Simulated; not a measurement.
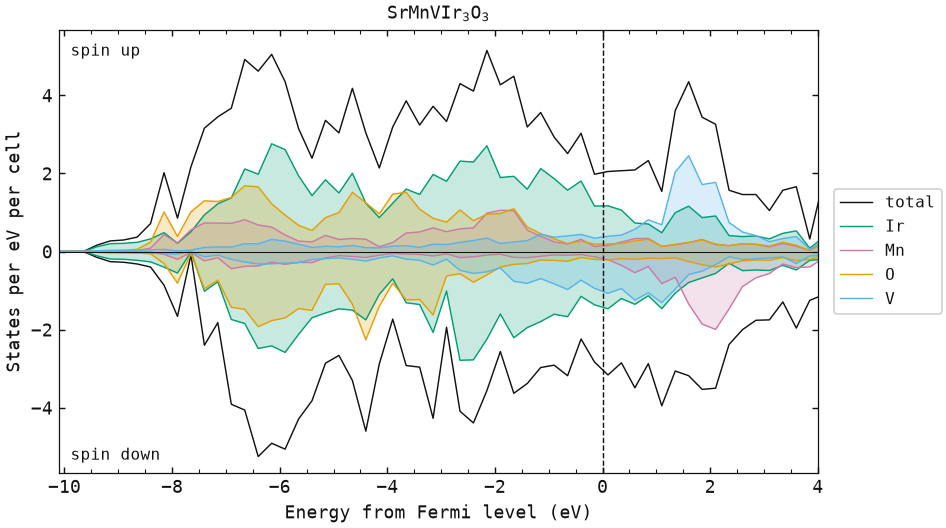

Density of states. Energies are counted from the Fermi level. The partial curves are projected on Löwdin-orthogonalised atomic shells. Spin-down states are drawn negative.

This input was run:

```
crystal:
  lattice:
    - [3.677223, 0.019827, 0.011698]
    - [0.019827, 3.697842, 0.046892]
    - [0.025557, 0.102443, 8.143057]
  atoms:
    - { symbol: Sr, position: [0.80618, 0.694223, 0.342699], spin: 0.0 }
    - { symbol: Mn, position: [0.310179, 0.189153, 0.110742], spin: 4.5 }
    - { symbol: O, position: [0.810805, 0.18456, 0.11741], spin: 0.0 }
    - { symbol: O, position: [0.320998, 0.6957, 0.114128], spin: 0.0 }
    - { symbol: O, position: [0.303871, 0.190755, 0.344771], spin: 0.0 }
    - { symbol: V, position: [0.248257, 0.721444, 0.602642], spin: -2.0 }
    - { symbol: Ir, position: [0.742666, 0.21066, 0.603582], spin: 1.0 }
    - { symbol: Ir, position: [0.252701, 0.217828, 0.829371], spin: -1.0 }
    - { symbol: Ir, position: [0.739736, 0.723182, 0.833585], spin: 1.0 }
kpoints:
  mp_grid: { grid: [5, 5, 3], shift: [0.5, 0.0, 0.5] }
magnetization:
  spin_polarized: true
scf:
  occupations: { method: fermi_dirac }
  lower_state_search: "off"
  max_iter: 200
hamiltonian:
  pseudopotentials: { kind: paw }
  xc: r2scan
total_charge: -2
basis:
  ecutwfc: 500
  fft_grid_basis: typed
output:
  forces: true
  stress: true
  eigenvalues: true
  populations: true
  elf: true
  write_potential: true
  volumetric_format: npy
  dos:
    e_range: [-12, 8]
    de: 0.05
    projected: { site_lists: { Ir: [Ir], Mn: [Mn], O: [O], Sr: [Sr], V: [V] } }
checkpoint:
  read: saved_state
```

Run as:
```bash
dft run input.yaml --threads 2 --pin off --max-ram 5120MiB --backend cpu --events-out ev --progress --plain --runs-dir out
```

Metal or insulator, and how many states lie at the Fermi level?

Answer. It is a metal. The density of states at the Fermi level is about 5 per eV and cell (mean within 0.25 eV), or 0.56 per atom.

How spin-polarised are the states at the Fermi level?

Answer. At the Fermi level spin up gives about 2 and spin down about 3 states per eV, a polarisation (up − down)/(up + down) of about −0.2.

The atoms aren't at rest in this cell (largest force 4.7 eV/Å), so the relaxed material can differ. The cell carries a charge of -2 e on a uniform background. Spin-orbit coupling is left out, which matters for Ir.

Cost: the calculation behind this (9 atoms in its input) took 2.7 min of wall time on 2 threads of Arm Neoverse V1, with a peak memory of 0.96 GiB. The host was shared with other jobs. The program was a development build.
